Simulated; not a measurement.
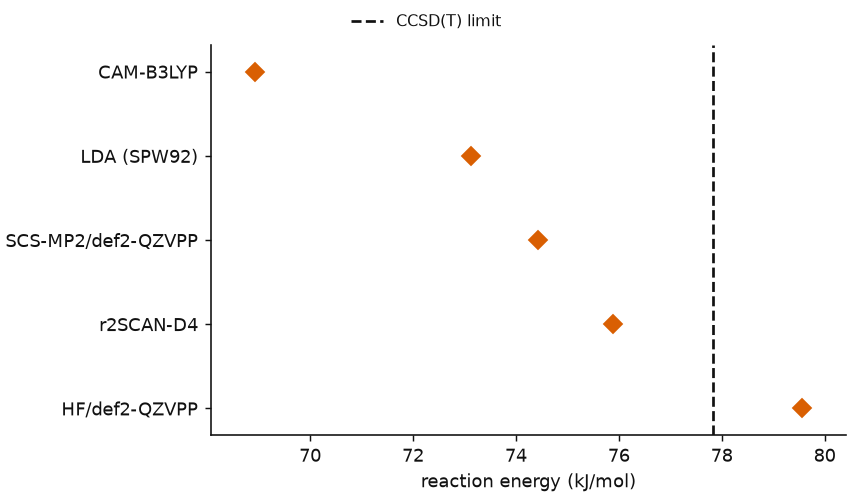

Electronic reaction energy of SnH₂O₂BrF ([OH][Sn]([OH])([F])[Br]) + H₂O (O) → SnH₃O₃F ([OH][Sn]([OH])([OH])[F]) + HBr (Br) (SMILES in brackets) at several levels (functionals in def2-TZVPP unless a basis is named), isolated molecules at PBE0-D4 triple-zeta geometries, minima by their frequencies, no zero-point or thermal terms. The line is frozen-core CCSD(T) at the basis limit (MP2 extrapolated from triple and quadruple zeta, plus CCSD(T) less MP2 in a smaller set). No dispersion term is added to CAM-B3LYP. The distance of SCS-MP2/def2-QZVPP to the limit includes basis error. Core potentials past Kr. The limit lies 8.0 kJ/mol from CCSD(T)/def2-TZVPP, so the line itself is uncertain by a part of that.

What range do the values span, the line included?

Answer. From 68.9 kJ/mol (CAM-B3LYP) to 79.6 kJ/mol (HF/def2-QZVPP).

Give the values.

Answer.
```csv
level,kJ/mol,less CCSD(T) limit
CAM-B3LYP,68.9,−8.9
LDA (SPW92),73.1,−4.7
SCS-MP2/def2-QZVPP,74.4,−3.4
r2SCAN-D4,75.9,−1.9
HF/def2-QZVPP,79.6,1.7
CCSD(T) limit,77.8,0.0
```

Note: no scalar relativity up to krypton; outer-core shells are correlated without core-valence functions, which makes the correlated values less sure; spin-orbit coupling is left out, and with Sn it can shift these values.
